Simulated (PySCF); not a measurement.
# [Ti(CH3)Br3]: NMR shifts, electronic excitations and K edges in gas and solvents

Aim: compute the NMR shifts, electronic excitations and K edges of [Ti(CH3)Br3] (`[CH3][Ti]([Br])([Br])[Br]`), and see what a dielectric continuum does where one was used.

Computed with PySCF 2.14.0, with density-fitted response routines of our own, on a single molecule, in the gas phase or a continuum. Atoms are numbered from 0 throughout.

### 1 Starting geometry

8 atoms, charge 0, multiplicity 1; geometry from: GFN2-xTB.

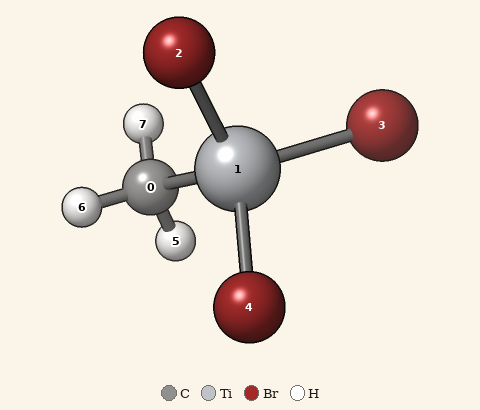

As it starts; carbon grey, titanium light grey, bromine red, hydrogen white, atoms numbered.

### 2 Optimising the geometry at PBE0-D3(BJ)/def2-SVP

What the job is given:

```
{"job": {"xc": "PBE0", "basis": "def2-SVP", "d3": "d3bj", "grid": 1, "kind": "geom"}, "charge": 0, "multiplicity": 1}
C      1.156647     0.059546    -0.101002
Ti    -0.878979    -0.044127     0.070074
Br    -1.843224     1.752246    -1.122695
Br    -1.464313     0.103680     2.354176
Br    -1.620690    -2.101065    -0.823172
H      1.644258    -0.766503     0.444628
H      1.472494    -0.002463    -1.156571
H      1.542865     1.008098     0.309996
```

Run with:

```bash
$ OMP_NUM_THREADS=1 python probes_run.py task.json out
```

One launch serves the whole session: the jobs run in the order shown.

The program printed:

```text
step   0  E = -8609.82949711  max force = 0.011247
step   1  E = -8609.83311362  max force = 0.002579
step   2  E = -8609.83326515  max force = 0.002424
step   3  E = -8609.83307645  max force = 0.003598
step   4  E = -8609.83317501  max force = 0.001984
step   5  E = -8609.83329814  max force = 0.001078
step   6  E = -8609.83328986  max force = 0.001259
step   7  E = -8609.83331630  max force = 0.000640
step   8  E = -8609.83332692  max force = 0.000656
step   9  E = -8609.83332904  max force = 0.000698
step  10  E = -8609.83332713  max force = 0.000723
step  11  E = -8609.83332546  max force = 0.000736
step  12  E = -8609.83332447  max force = 0.000742
step  13  E = -8609.83332395  max force = 0.000746
step  14  E = -8609.83332367  max force = 0.000747
step  15  E = -8609.83332348  max force = 0.000748
step  16  E = -8609.83332328  max force = 0.000749
step  17  E = -8609.83332308  max force = 0.000750
step  18  E = -8609.83332287  max force = 0.000752
step  19  E = -8609.83332267  max force = 0.000753
step  20  E = -8609.83332246  max force = 0.000754
step  21  E = -8609.83332225  max force = 0.000755
step  22  E = -8609.83332203  max force = 0.000756
step  23  E = -8609.83332181  max force = 0.000758
step  24  E = -8609.83332159  max force = 0.000759
step  25  E = -8609.83332137  max force = 0.000760
step  26  E = -8609.83332115  max force = 0.000761
step  27  E = -8609.83332092  max force = 0.000762
step  28  E = -8609.83332069  max force = 0.000764
step  29  E = -8609.83332046  max force = 0.000765
step  30  E = -8609.83332022  max force = 0.000766
step  31  E = -8609.83331999  max force = 0.000767
step  32  E = -8609.83331975  max force = 0.000768
step  33  E = -8609.83331951  max force = 0.000769
step  34  E = -8609.83331927  max force = 0.000771
step  35  E = -8609.83331903  max force = 0.000772
step  36  E = -8609.83331878  max force = 0.000773
step  37  E = -8609.83331853  max force = 0.000774
step  38  E = -8609.83331828  max force = 0.000775
step  39  E = -8609.83331803  max force = 0.000777
step  40  E = -8609.83331778  max force = 0.000778
step  41  E = -8609.83331753  max force = 0.000779
step  42  E = -8609.83331725  max force = 0.000780
step  43  E = -8609.83331699  max force = 0.000781
step  44  E = -8609.83331673  max force = 0.000782
step  45  E = -8609.83331647  max force = 0.000784
optimisation not converged
```

Run time: 31 min. Hardware: 1 thread, shared host.

Step by step: (not every step is listed) (the energy doesn't fall at every step)

```tsv
step	energy from step 0 (eV)	largest force component (eV/Å)
0	0.0000	0.5783
1	-0.0984	0.1326
2	-0.1025	0.1246
3	-0.0974	0.1850
4	-0.1001	0.1020
5	-0.1034	0.0554
6	-0.1032	0.0647
7	-0.1039	0.0329
8	-0.1042	0.0337
11	-0.1042	0.0378
14	-0.1041	0.0384
17	-0.1041	0.0386
20	-0.1041	0.0388
23	-0.1041	0.0390
26	-0.1041	0.0391
29	-0.1040	0.0393
32	-0.1040	0.0395
35	-0.1040	0.0397
38	-0.1040	0.0399
40	-0.1040	0.0400
41	-0.1040	0.0401
42	-0.1040	0.0401
43	-0.1039	0.0402
44	-0.1039	0.0402
45	-0.1039	0.0403
```

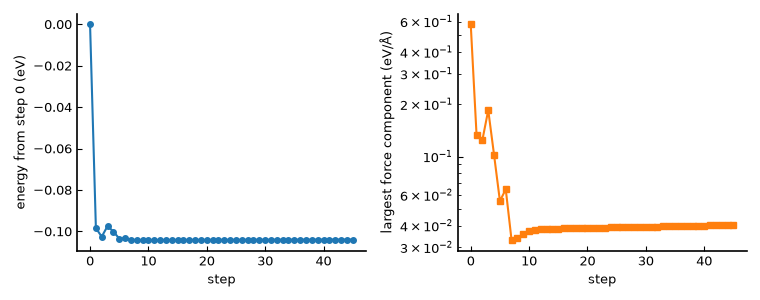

Energy and force, step by step.

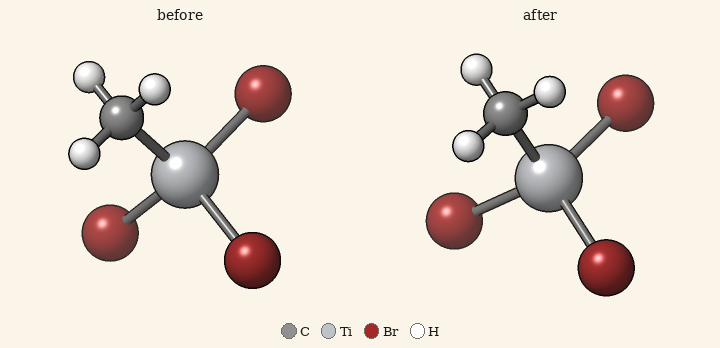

Before and after, at one scale.

Close pairs (by a distance rule), those that changed most:

```tsv
bond	before (Å)	after (Å)	change (Å)
Ti1–Br2	2.362	2.318	-0.045
Ti1–Br4	2.362	2.319	-0.043
Ti1–Br3	2.363	2.322	-0.040
C0–Ti1	2.045	2.010	-0.036
C0–H7	1.104	1.102	-0.001
C0–H5	1.104	1.102	-0.001
C0–H6	1.104	1.103	-0.001
```

The end geometry stands in the next job.

The optimisation stopped before it met its thresholds, so this geometry is not quite a stationary point, and what follows inherits that.

```tsv
at the end point	value
point group (found at 0.08 Å tolerance)	Cs
rotational constants (GHz, main isotopes)	0.724, 0.709, 0.424
dipole moment (D)	1.55
```

### 3 Nuclear shieldings: PBE0/pcSseg-1 in benzene

What the job is given:

```
{"job": {"kind": "nmr", "xc": "PBE0", "basis": "pcSseg-1", "solvent": "benzene", "pop": true}, "charge": 0, "multiplicity": 1}
C      1.058463     0.080165    -0.309688
Ti    -0.865589    -0.066961     0.251971
Br    -1.908605     1.690979    -0.840087
Br    -0.916369     0.165047     2.562166
Br    -1.513940    -2.172833    -0.470463
H      1.617896    -0.738458     0.171910
H      1.099589    -0.010423    -1.407810
H      1.437600     1.061968     0.017382
```

With the program's defaults for keys left out, this is: GIAO PBE0/pcSseg-1 NMR shielding, non-relativistic, IEF-PCM benzene.

The program printed:

```text
coarse grid: 42048 points
cycle   1  E = -8609.8094417575  dE = -3.269e+00  |g| = 1.365e+00  |ddm| = 3.307e+00
cycle   2  E = -8604.2293642709  dE =  5.580e+00  |g| = 6.370e+00  |ddm| = 2.840e+00
cycle   3  E = -8609.9172795423  dE = -5.688e+00  |g| = 6.286e-01  |ddm| = 2.545e+00
cycle   4  E = -8609.9182919557  dE = -1.012e-03  |g| = 4.781e-01  |ddm| = 6.905e-01
cycle   5  E = -8609.9703409534  dE = -5.205e-02  |g| = 4.582e-02  |ddm| = 3.974e-01
cycle   6  E = -8609.9708737999  dE = -5.328e-04  |g| = 7.520e-03  |ddm| = 4.323e-02
cycle   7  E = -8609.9708901132  dE = -1.631e-05  |g| = 1.311e-03  |ddm| = 8.678e-03
cycle   8  E = -8609.9708906862  dE = -5.731e-07  |g| = 4.870e-04  |ddm| = 2.119e-03
final grid: 79800 points
cycle   9  E = -8609.9708396872  dE = -8.734e-08  |g| = 5.662e-04  |ddm| = 1.480e-03
cycle  10  E = -8609.9708395825  dE =  1.047e-07  |g| = 8.948e-04  |ddm| = 1.115e-03
cycle  11  E = -8609.9708397138  dE = -1.313e-07  |g| = 4.065e-04  |ddm| = 7.899e-04
cycle  12  E = -8609.9708397495  dE = -3.567e-08  |g| = 4.875e-05  |ddm| = 3.126e-04
cycle  13  E = -8609.9708397501  dE = -5.948e-10  |g| = 1.176e-05  |ddm| = 4.604e-05
converged SCF energy = -8609.9708397501

GIAO shielding tensors (ppm)
atom      isotropic    diamagn.    paramagn.     s11        s22        s33       span
  0 C       67.870     252.158    -184.289     13.499     16.833    173.277    159.779
  1 Ti   -1818.343    1604.822   -3423.165  -2097.291  -2074.332  -1283.405    813.886
  2 Br     938.913    3124.974   -2186.061    -35.116     -9.872   2861.727   2896.843
  3 Br     950.499    3124.977   -2174.479     -3.807      0.397   2854.905   2858.712
  4 Br     944.942    3124.970   -2180.028    -23.857     -3.299   2861.982   2885.840
  5 H       27.559      27.925      -0.366     20.604     29.219     32.855     12.252
  6 H       27.453      27.888      -0.435     20.449     29.205     32.705     12.257
  7 H       27.532      27.926      -0.394     20.586     29.218     32.791     12.205
```

Run time: 89 s. Hardware: 1 thread, shared host.

The references, computed at this level on geometries of the same kind, shield at (ppm): ¹H TMS 31.25, ¹³C TMS 184.9. Their shielding less the atom's gives the shift. The references are single molecules in the same continuum. Atoms listed in one row are averaged.

```tsv
atoms	environment	σ (ppm)	δ (ppm)
C0	methyl carbon bonded to Ti	67.9	117.0
H5, H6, H7	hydrogen on a methyl carbon bonded to Ti	27.51	3.74
Ti1	Ti bonded to C, 3 Br	-1818	–
Br2, Br3, Br4	bromine bonded to Ti	945	–
```

The run also stored atomic charges by several schemes (e):

```tsv
atoms	Mulliken	IAO	Hirshfeld	ESP fit
C0	-0.53	-0.70	-0.24	-0.68
Ti1	1.00	1.11	0.40	0.23
Br2, Br3, Br4	-0.35	-0.31	-0.11	-0.08
```

ESP fit charges:

```tsv
atom	value (e)
C0	-0.68
Ti1	0.23
Br2	-0.08
Br3	-0.08
Br4	-0.08
H5	0.23
H6	0.23
H7	0.23
```

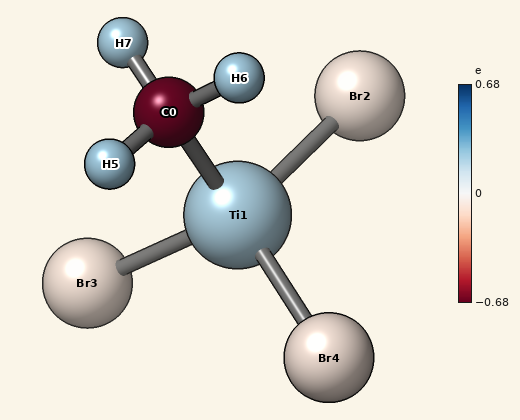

ESP fit charges, as colours on the atoms.

Mayer bond orders: C0–Ti1 1.17, Ti1–Br2 1.08, Ti1–Br3 1.07, Ti1–Br4 1.08.

### 4 Nuclear shieldings: PBE0/pcSseg-1 in chloroform

The job, as its differences from that of step 3:

```diff
@@ -1,2 +1,2 @@
-{"job": {"kind": "nmr", "xc": "PBE0", "basis": "pcSseg-1", "solvent": "benzene", "pop": true}, "charge": 0, "multiplicity": 1}
+{"job": {"kind": "nmr", "xc": "PBE0", "basis": "pcSseg-1", "solvent": "chloroform", "pop": false}, "charge": 0, "multiplicity": 1}
 C      1.058463     0.080165    -0.309688
```

Method: GIAO PBE0/pcSseg-1 NMR shielding, non-relativistic, IEF-PCM chloroform.

The program printed:

```text
coarse grid: 42048 points
cycle   1  E = -8609.8080049325  dE = -3.267e+00  |g| = 1.367e+00  |ddm| = 3.305e+00
cycle   2  E = -8604.1280470219  dE =  5.680e+00  |g| = 6.423e+00  |ddm| = 2.861e+00
cycle   3  E = -8609.9205228153  dE = -5.792e+00  |g| = 6.214e-01  |ddm| = 2.545e+00
cycle   4  E = -8609.9261144293  dE = -5.592e-03  |g| = 4.460e-01  |ddm| = 6.545e-01
cycle   5  E = -8609.9712733092  dE = -4.516e-02  |g| = 4.590e-02  |ddm| = 3.738e-01
cycle   6  E = -8609.9718109622  dE = -5.377e-04  |g| = 7.389e-03  |ddm| = 4.205e-02
cycle   7  E = -8609.9718267529  dE = -1.579e-05  |g| = 1.455e-03  |ddm| = 8.796e-03
cycle   8  E = -8609.9718274808  dE = -7.279e-07  |g| = 6.338e-04  |ddm| = 2.151e-03
final grid: 79800 points
cycle   9  E = -8609.9717763225  dE =  2.574e-07  |g| = 1.423e-03  |ddm| = 1.798e-03
cycle  10  E = -8609.9717714632  dE =  4.859e-06  |g| = 4.891e-03  |ddm| = 4.231e-03
cycle  11  E = -8609.9717767134  dE = -5.250e-06  |g| = 5.146e-04  |ddm| = 3.505e-03
cycle  12  E = -8609.9717767765  dE = -6.306e-08  |g| = 2.684e-05  |ddm| = 4.247e-04
cycle  13  E = -8609.9717767767  dE = -1.892e-10  |g| = 1.095e-05  |ddm| = 3.005e-05
converged SCF energy = -8609.9717767767

GIAO shielding tensors (ppm)
atom      isotropic    diamagn.    paramagn.     s11        s22        s33       span
  0 C       64.123     252.299    -188.176      7.551     10.925    173.893    166.342
  1 Ti   -1831.975    1604.741   -3436.715  -2125.226  -2101.983  -1268.715    856.511
  2 Br     961.233    3125.059   -2163.827     -5.324     23.814   2865.208   2870.533
  3 Br     974.811    3125.067   -2150.256     21.283     45.118   2858.032   2836.748
  4 Br     967.142    3125.056   -2157.915      2.799     33.242   2865.383   2862.584
  5 H       27.420      27.834      -0.414     20.327     29.078     32.856     12.529
  6 H       27.316      27.798      -0.482     20.175     29.065     32.709     12.534
  7 H       27.394      27.835      -0.442     20.308     29.080     32.793     12.485
```

It took 84 s on 1 thread, shared host.

This run: σ C0 64.1, Ti1 -1832, Br2 968, H5 27.38 ppm (means over like atoms).

### 5 Nuclear shieldings: PBE0/pcSseg-1 in dimethylsulfoxide

The job, as its differences from that of step 4:

```diff
@@ -1,2 +1,2 @@
-{"job": {"kind": "nmr", "xc": "PBE0", "basis": "pcSseg-1", "solvent": "chloroform", "pop": false}, "charge": 0, "multiplicity": 1}
+{"job": {"kind": "nmr", "xc": "PBE0", "basis": "pcSseg-1", "solvent": "dimethylsulfoxide", "pop": false}, "charge": 0, "multiplicity": 1}
 C      1.058463     0.080165    -0.309688
```

Method: GIAO PBE0/pcSseg-1 NMR shielding, non-relativistic, IEF-PCM dimethylsulfoxide.

The program printed:

```text
coarse grid: 42048 points
cycle   1  E = -8609.8065597384  dE = -3.266e+00  |g| = 1.368e+00  |ddm| = 3.304e+00
cycle   2  E = -8604.0358175031  dE =  5.771e+00  |g| = 6.471e+00  |ddm| = 2.881e+00
cycle   3  E = -8609.9234378966  dE = -5.888e+00  |g| = 6.154e-01  |ddm| = 2.544e+00
cycle   4  E = -8609.9330400785  dE = -9.602e-03  |g| = 4.167e-01  |ddm| = 6.205e-01
cycle   5  E = -8609.9723040610  dE = -3.926e-02  |g| = 4.554e-02  |ddm| = 3.520e-01
cycle   6  E = -8609.9728358973  dE = -5.318e-04  |g| = 7.079e-03  |ddm| = 4.089e-02
cycle   7  E = -8609.9728504476  dE = -1.455e-05  |g| = 1.579e-03  |ddm| = 8.709e-03
cycle   8  E = -8609.9728513263  dE = -8.786e-07  |g| = 6.693e-04  |ddm| = 2.228e-03
final grid: 79800 points
cycle   9  E = -8609.9728003749  dE =  2.862e-07  |g| = 1.482e-03  |ddm| = 1.803e-03
cycle  10  E = -8609.9727953519  dE =  5.023e-06  |g| = 4.987e-03  |ddm| = 4.313e-03
cycle  11  E = -8609.9728008011  dE = -5.449e-06  |g| = 5.341e-04  |ddm| = 3.574e-03
cycle  12  E = -8609.9728008710  dE = -6.992e-08  |g| = 2.301e-05  |ddm| = 4.309e-04
cycle  13  E = -8609.9728008711  dE = -1.473e-10  |g| = 1.084e-05  |ddm| = 2.727e-05
converged SCF energy = -8609.9728008711

GIAO shielding tensors (ppm)
atom      isotropic    diamagn.    paramagn.     s11        s22        s33       span
  0 C       59.962     252.459    -192.497      0.950      4.363    174.574    173.623
  1 Ti   -1847.054    1604.640   -3451.694  -2156.321  -2132.705  -1252.136    904.184
  2 Br     985.773    3125.157   -2139.383     21.293     67.300   2868.727   2847.434
  3 Br    1001.609    3125.170   -2123.561     48.483     95.223   2861.120   2812.637
  4 Br     991.466    3125.154   -2133.688     27.782     77.805   2868.812   2841.030
  5 H       27.270      27.741      -0.471     20.012     28.935     32.863     12.851
  6 H       27.169      27.708      -0.539     19.863     28.923     32.719     12.856
  7 H       27.244      27.743      -0.499     19.992     28.940     32.801     12.809
```

It took 83 s on 1 thread, shared host.

Key values: σ C0 60.0, Ti1 -1847, Br2 993, H5 27.23 ppm (means over like atoms).

### 6 NMR shieldings: WP04/pcSseg-1 in chloroform

The job, as its differences from that of step 5:

```diff
@@ -1,2 +1,2 @@
-{"job": {"kind": "nmr", "xc": "PBE0", "basis": "pcSseg-1", "solvent": "dimethylsulfoxide", "pop": false}, "charge": 0, "multiplicity": 1}
+{"job": {"kind": "nmr", "xc": "WP04", "basis": "pcSseg-1", "solvent": "chloroform", "pop": false}, "charge": 0, "multiplicity": 1}
 C      1.058463     0.080165    -0.309688
```

With the program's defaults for keys left out, this is: GIAO WP04/pcSseg-1 NMR shielding, non-relativistic, IEF-PCM chloroform.

The program printed:

```text
coarse grid: 42048 points
cycle   1  E = -8656.4017874105  dE = -3.223e+00  |g| = 8.895e-01  |ddm| = 3.158e+00
cycle   2  E = -8655.1690664075  dE =  1.233e+00  |g| = 2.793e+00  |ddm| = 1.748e+00
cycle   3  E = -8656.3791950299  dE = -1.210e+00  |g| = 6.968e-01  |ddm| = 1.666e+00
cycle   4  E = -8656.3710119149  dE =  8.183e-03  |g| = 7.916e-01  |ddm| = 1.041e+00
cycle   5  E = -8656.4991472246  dE = -1.281e-01  |g| = 1.764e-01  |ddm| = 4.743e-01
cycle   6  E = -8656.5052789336  dE = -6.132e-03  |g| = 3.258e-02  |ddm| = 1.232e-01
cycle   7  E = -8656.5054352109  dE = -1.563e-04  |g| = 4.567e-03  |ddm| = 2.008e-02
cycle   8  E = -8656.5054385389  dE = -3.328e-06  |g| = 8.996e-04  |ddm| = 3.291e-03
final grid: 79800 points
cycle   9  E = -8656.5053652936  dE =  3.030e-06  |g| = 4.030e-03  |ddm| = 5.477e-03
cycle  10  E = -8656.5052751955  dE =  9.010e-05  |g| = 2.063e-02  |ddm| = 1.567e-02
cycle  11  E = -8656.5053687239  dE = -9.353e-05  |g| = 6.535e-04  |ddm| = 1.322e-02
cycle  12  E = -8656.5053688045  dE = -8.061e-08  |g| = 7.500e-05  |ddm| = 5.920e-04
cycle  13  E = -8656.5053688060  dE = -1.484e-09  |g| = 2.418e-05  |ddm| = 7.346e-05
cycle  14  E = -8656.5053688061  dE = -1.364e-10  |g| = 8.086e-06  |ddm| = 2.784e-05
converged SCF energy = -8656.5053688061

GIAO shielding tensors (ppm)
atom      isotropic    diamagn.    paramagn.     s11        s22        s33       span
  0 C       56.840     253.677    -196.838      4.481      7.817    158.222    153.741
  1 Ti   -2083.385    1609.256   -3692.640  -2320.550  -2298.994  -1630.611    689.939
  2 Br     708.364    3132.418   -2424.054   -329.861   -265.396   2720.348   3050.209
  3 Br     718.280    3132.424   -2414.144   -306.130   -246.945   2707.915   3014.045
  4 Br     712.548    3132.422   -2419.874   -325.081   -255.431   2718.156   3043.237
  5 H       27.947      28.558      -0.611     20.199     29.971     33.673     13.474
  6 H       27.853      28.518      -0.665     20.071     29.942     33.548     13.477
  7 H       27.923      28.560      -0.637     20.188     29.966     33.614     13.425
```

Wall time 83 s (1 thread, shared host).

This run: σ C0 56.8, Ti1 -2083, Br2 713, H5 27.91 ppm (means over like atoms).

### 7 NMR shieldings: wB97X-D/pcSseg-1 in chloroform

The job, as its differences from that of step 6:

```diff
@@ -1,2 +1,2 @@
-{"job": {"kind": "nmr", "xc": "WP04", "basis": "pcSseg-1", "solvent": "chloroform", "pop": false}, "charge": 0, "multiplicity": 1}
+{"job": {"kind": "nmr", "xc": "wB97X-D", "basis": "pcSseg-1", "solvent": "chloroform", "pop": false}, "charge": 0, "multiplicity": 1}
 C      1.058463     0.080165    -0.309688
```

With the program's defaults for keys left out, this is: GIAO wB97X-D/pcSseg-1 NMR shielding, non-relativistic, IEF-PCM chloroform.

The program printed:

```text
coarse grid: 42048 points
cycle   1  E = -8611.0473839502  dE = -3.228e+00  |g| = 1.410e+00  |ddm| = 3.183e+00
cycle   2  E = -8606.4058241518  dE =  4.642e+00  |g| = 6.037e+00  |ddm| = 2.962e+00
cycle   3  E = -8611.2670187750  dE = -4.861e+00  |g| = 5.023e-01  |ddm| = 2.261e+00
cycle   4  E = -8611.2904308598  dE = -2.341e-02  |g| = 1.796e-01  |ddm| = 3.038e-01
cycle   5  E = -8611.2961590967  dE = -5.728e-03  |g| = 2.058e-02  |ddm| = 1.580e-01
cycle   6  E = -8611.2963288842  dE = -1.698e-04  |g| = 7.515e-03  |ddm| = 2.928e-02
cycle   7  E = -8611.2963688722  dE = -3.999e-05  |g| = 2.392e-03  |ddm| = 1.761e-02
cycle   8  E = -8611.2963742022  dE = -5.330e-06  |g| = 6.644e-04  |ddm| = 5.640e-03
final grid: 79800 points
cycle   9  E = -8611.2963634288  dE = -1.705e-06  |g| = 7.734e-04  |ddm| = 3.536e-03
cycle  10  E = -8611.2963636091  dE = -1.804e-07  |g| = 4.828e-04  |ddm| = 1.135e-03
cycle  11  E = -8611.2963636543  dE = -4.515e-08  |g| = 2.523e-04  |ddm| = 4.279e-04
cycle  12  E = -8611.2963636763  dE = -2.203e-08  |g| = 1.924e-04  |ddm| = 3.588e-04
cycle  13  E = -8611.2963636992  dE = -2.292e-08  |g| = 6.366e-05  |ddm| = 3.342e-04
cycle  14  E = -8611.2963637043  dE = -5.051e-09  |g| = 2.209e-05  |ddm| = 1.965e-04
cycle  15  E = -8611.2963637048  dE = -5.239e-10  |g| = 1.071e-05  |ddm| = 4.758e-05
converged SCF energy = -8611.2963637048

GIAO shielding tensors (ppm)
atom      isotropic    diamagn.    paramagn.     s11        s22        s33       span
  0 C       64.302     251.878    -187.576      7.749     11.192    173.965    166.216
  1 Ti   -1864.983    1604.111   -3469.094  -2181.398  -2157.021  -1256.530    924.868
  2 Br    1025.408    3125.682   -2100.274     68.112    102.689   2905.424   2837.313
  3 Br    1040.127    3125.670   -2085.543     96.066    125.448   2898.867   2802.801
  4 Br    1031.473    3125.680   -2094.207     76.062    112.857   2905.501   2829.439
  5 H       27.568      27.779      -0.211     20.653     29.178     32.872     12.219
  6 H       27.468      27.752      -0.284     20.511     29.166     32.726     12.214
  7 H       27.544      27.781      -0.237     20.640     29.183     32.809     12.169
```

It took 2 min on 1 thread, shared host.

This run: σ C0 64.3, Ti1 -1865, Br2 1032, H5 27.53 ppm (means over like atoms).

(Continued in part 2 of 2.)
